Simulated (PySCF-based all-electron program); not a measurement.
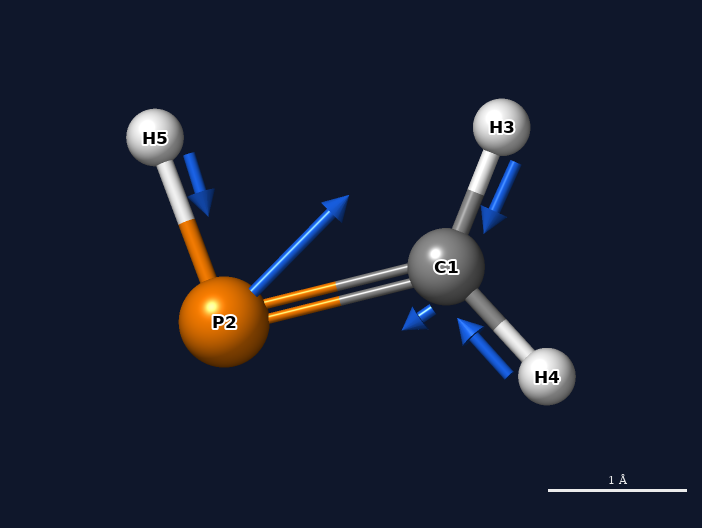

Arrows show the forces on the atoms, 2 Å of arrow for 1 eV/Å; forces under a tenth of the largest aren't drawn. Level of theory: r2SCAN, all-electron, scalar-relativistic (spin-free Dirac), large uncontracted Gaussian sets (PySCF-based all-electron program).

### On which atom is the force largest, and how large is it?

On P2: 0.50 eV/Å.

### Which bond do the forces act along most?

C1–P2, now 1.673 Å: the forces pull its atoms together, so a first step downhill shortens it.

List the force components in the frame of the picture (x right, y up, z towards the viewer), in eV/Å.

```csv
atom,Fx,Fy,Fz
C1,−0.11,−0.08,−0.01
P2,0.35,0.36,0.02
H3,−0.12,−0.26,0.00
H4,−0.19,0.21,−0.04
H5,0.07,−0.23,0.02
```
